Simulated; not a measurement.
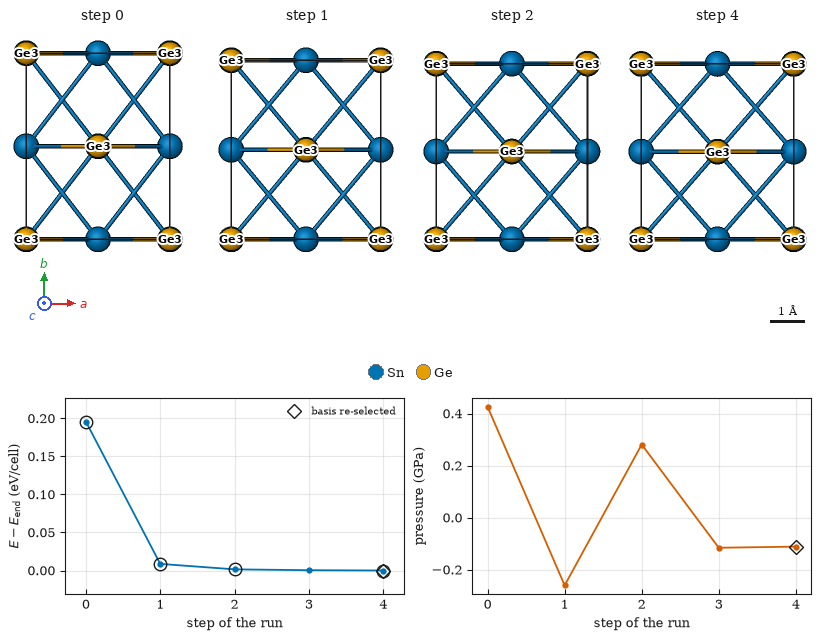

Frames of a relaxation of a crystal of Sn₂Ge (a generated structure, set up in Fmmm) (coarse preliminary run), marked on the history of the run. Style: ball-and-stick. Shown: the conventional cell (4 times the calculation's cell), along the c axis. Lengths and directions refer to the drawn axes.

The calculation used DFT PBE, scalar-relativistic, plane waves, PAW. (plane-wave cutoff 420 eV; k-point mesh 6 × 6 × 6; occupations gaussian; smearing width 0.1 eV; no spin polarisation; cell and atoms relaxed; force threshold 0.04 eV/Å; at most 70 steps)

**Describe the path.**

The energy falls by 0.196 eV per cell of the calculation in 3 accepted moves (4 points after the start). The largest force component goes from 0.73 to 0.0077 eV/Å. The pressure goes from 0.43 to −0.11 GPa. At 1 point the geometry stayed and the basis and grid were re-selected for the new cell (energy shift of 0.4 meV per cell of the calculation at most each time). The largest moves relative to the cell, 0.17 Å, are those of Sn atoms. Ge stays in place. The drawn cell changes as follows: a 4.265 → 4.528 Å (+6.2 %), b 5.528 → 5.211 Å (−5.7 %), c 12.796 → 12.792 Å (0.0 %); the volume changes by +0.1 %. Near-neighbour distances that change, for instance: Sn–Sn 3.016 → 3.345 Å, Sn–Sn 3.491 → 3.452 Å, Ge–Sn 3.016 → 2.999 Å. Among the angles between lasting bonds that change: Sn–Ge–Sn 90.0° → 82.0°, Ge–Sn–Ge 90.0° → 98.0°, Sn–Ge–Sn 90.0° → 98.0°. The space group stays Fmmm (No. 69). Energy changes below include the shifts from bases selected anew. From step 0 to 1: Sn atoms move most (0.15 Å), volume +0.5 %, energy −0.187 eV per cell of the calculation. From step 1 to 2: Sn atoms move most (0.02 Å), volume −1.0 %, energy −7.2 meV per cell of the calculation. From step 2 to 4: volume +0.6 %, energy −1.5 meV per cell of the calculation.

| step | E − E(0), meV/atom | largest force component, eV/Å | pressure, GPa | volume, Å³/atom | note |
| --- | --- | --- | --- | --- | --- |
| 0 | 0.00 | 0.7272 | 0.43 | 25.142 |  |
| 1 | -62.35 | 0.0529 | -0.26 | 25.256 |  |
| 2 | -64.75 | 0.0207 | 0.28 | 25.001 |  |
| 3 | -65.13 | 0.0077 | -0.12 | 25.155 |  |
| 4 | -65.25 | 0.0077 | -0.11 | 25.155 | same geometry, new basis |

Run time: the PBE cell relaxation behind this (3 atoms in its input) took 65 s of wall time on one thread of Intel Xeon at 2.5 GHz (Skylake/Cascade Lake), with a peak memory of 0.44 GiB. Command: `dft run input.yaml --threads 1 --pin off --max-ram 2560MiB --backend cpu --events-out ev --progress --plain --runs-dir out`. The host was shared, and the program was a development build.
